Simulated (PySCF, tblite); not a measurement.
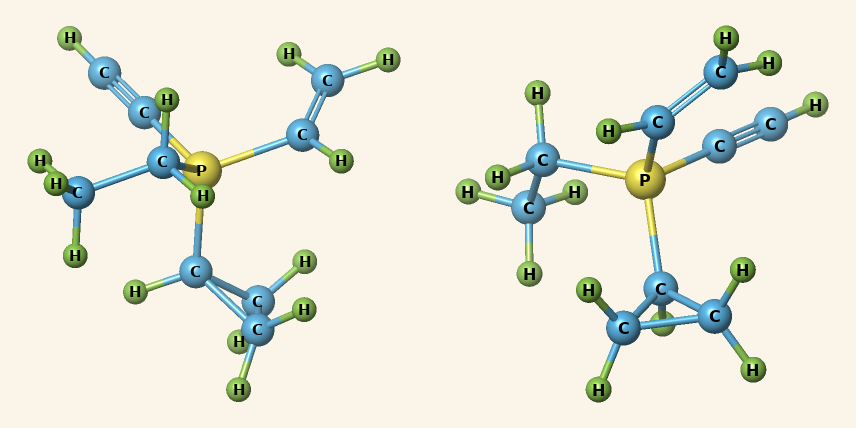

Two views of one molecule.

State: charge +1, singlet. Computed geometry: GFN2-xTB optimisation. A GFN2-xTB frequency run at this geometry shows a minimum.

What does the picture show?

It has 24 atoms: 9 carbon, 14 hydrogen and 1 phosphorus (C₉H₁₄P⁺). Its SMILES string is `C#C[P@@+](C=C)(CC)C1CC1`. Independent rings (smallest set): 1 of 3 members. Among its groups: alkene, alkyne. The point group is C1. Coordination, clear cases only: 2 C linear; 1 P tetrahedral; 2 C trigonal planar; 2 C tetrahedral.

More results for the same structure follow; atom numbers are the same in all pictures, views and colours differ.

Shape

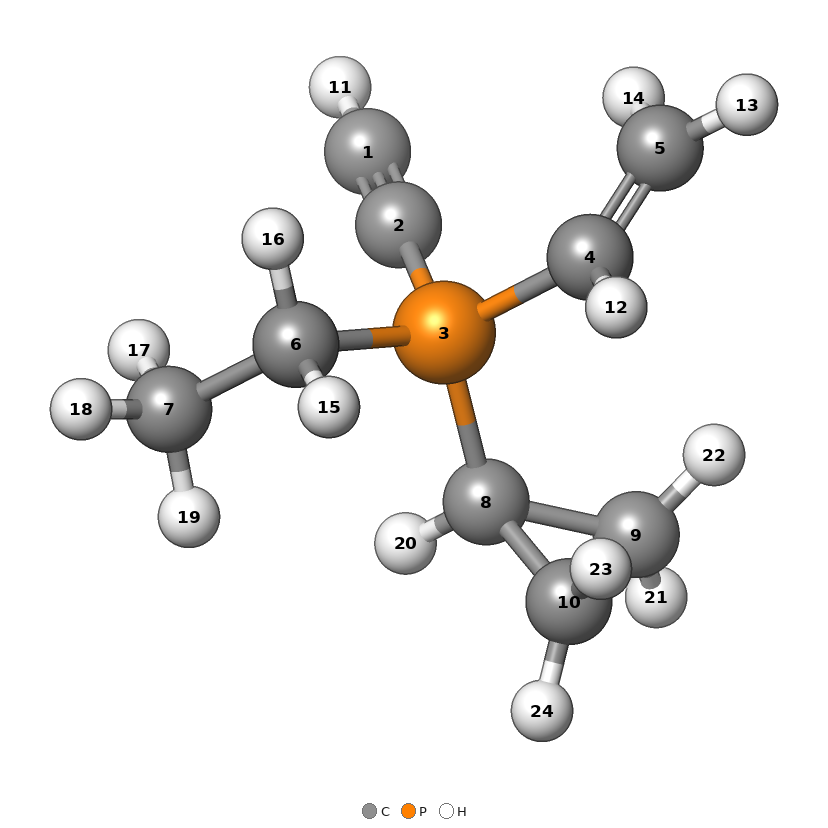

The atoms are numbered. A GFN2-xTB frequency run at this geometry shows a minimum.

Which atoms are bonded, and how long are the bonds? Leave out bonds to hydrogen.

| bond | length (Å) | order |
| --- | --- | --- |
| C1–C2 | 1.203 | triple |
| C2–P3 | 1.747 | single |
| P3–C4 | 1.797 | single |
| P3–C6 | 1.823 | single |
| P3–C8 | 1.802 | single |
| C4–C5 | 1.325 | double |
| C6–C7 | 1.525 | single |
| C8–C9 | 1.506 | single |
| C8–C10 | 1.507 | single |
| C9–C10 | 1.489 | single |

Ring current

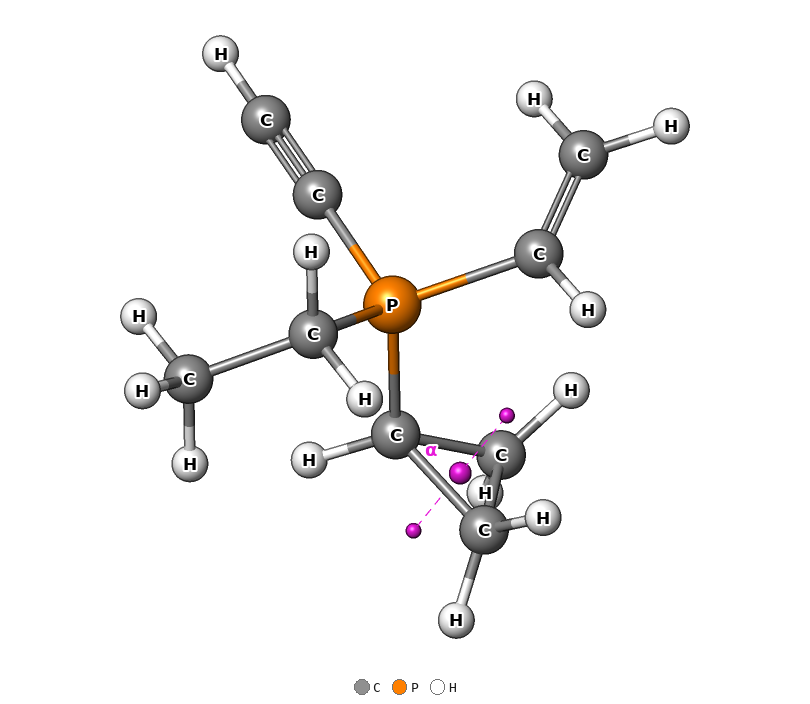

The small points mark where nucleus-independent chemical shifts (NICS) were computed: at the centre of each lettered ring and 1 Å above and below it. A GFN2-xTB frequency run at this geometry shows a minimum. Method: GIAO PBE0/pcSseg-1 NMR shielding, non-relativistic, gas phase (PySCF 2.14.0).

Give NICS(0), NICS(1) and the out-of-plane component NICS(1)zz for each ring (means of the two sides).

```
ring  members  NICS(0)  NICS(1)  NICS(1)zz
   α       C3    −44.9     −9.1      −24.0
```

Values in ppm.

NMR shielding

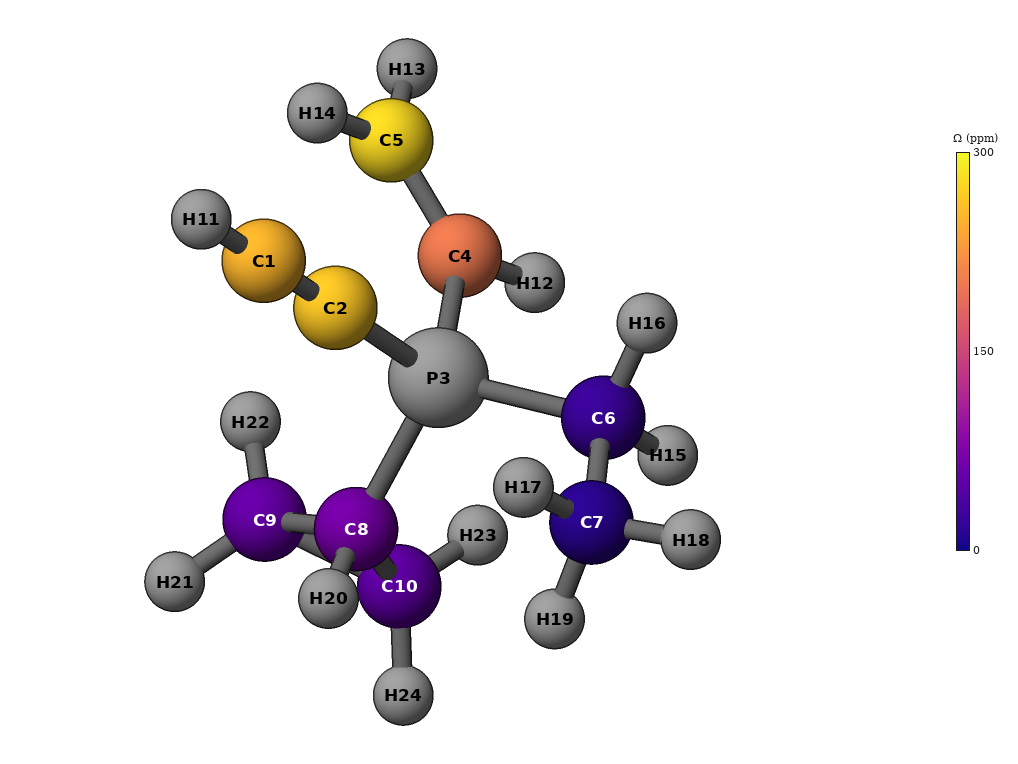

The C atoms are coloured by the span of their shielding tensor. A GFN2-xTB frequency run at this geometry shows a minimum. Properties computed with GIAO PBE0/pcSseg-1 NMR shielding, non-relativistic, gas phase (PySCF 2.14.0). Principal shieldings σ11 ≤ σ22 ≤ σ33, span Ω = σ33 − σ11, skew κ = 3(σiso − σ22)/Ω.

Give the shielding tensors of the C atoms.

```csv
atom,σ11,σ22,σ33,σiso,Ω,κ
C1,−22.5,−7.1,229.8,66.7,252.3,0.88
C2,27.7,42.4,292.7,120.9,265.0,0.89
C4,−38.9,82.8,162.8,68.9,201.8,−0.21
C5,−103.4,6.0,174.8,25.8,278.2,0.21
C6,147.9,157.5,174.9,160.1,26.9,0.29
C7,172.8,175.3,188.3,178.8,15.4,0.68
C8,149.0,167.5,218.5,178.3,69.5,0.47
C9,149.0,181.6,207.1,179.2,58.1,−0.12
C10,153.3,182.6,207.1,181.0,53.8,−0.09
```

Shieldings and span in ppm.

Electronic properties

A GFN2-xTB frequency run at this geometry shows a minimum. Level of theory: PBE0/pcSseg-1, gas phase (PySCF 2.14.0).

**What is the HOMO energy (Kohn–Sham orbital)?**

−12.70 eV.

**Give the LUMO energy (Kohn–Sham orbital) at this level.**

−5.24 eV.

Charges

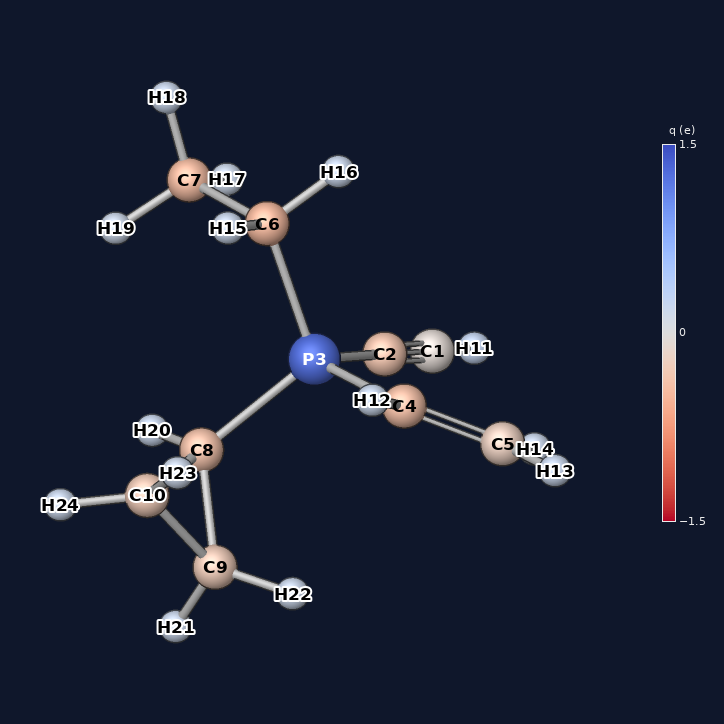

Atoms are coloured by their IAO charges. A GFN2-xTB frequency run at this geometry shows a minimum. Method: PBE0/pcSseg-1, gas phase (PySCF 2.14.0).

Give the IAO charges atom by atom.

```csv
atom,value (e)
C1,−0.07
C2,−0.33
P3,1.24
C4,−0.40
C5,−0.21
C6,−0.46
C7,−0.42
C8,−0.37
C9,−0.26
C10,−0.27
H11,0.24
H12,0.19
H13,0.20
H14,0.18
H15,0.18
H16,0.19
H17,0.16
H18,0.18
H19,0.15
H20,0.19
H21,0.18
H22,0.17
H23,0.16
H24,0.18
```

The geometry is semi-empirical. Around P such bond lengths and angles can be off by a tenth of an ångström or more and by several degrees, and values that hang on the shape move with them.

Wall-clock with 24 atoms in the input: PBE0/pcSseg-1 NMR shielding in PySCF, 50 s, on one thread of Arm Neoverse V2. The hosts were shared with other jobs, which can slow a run.
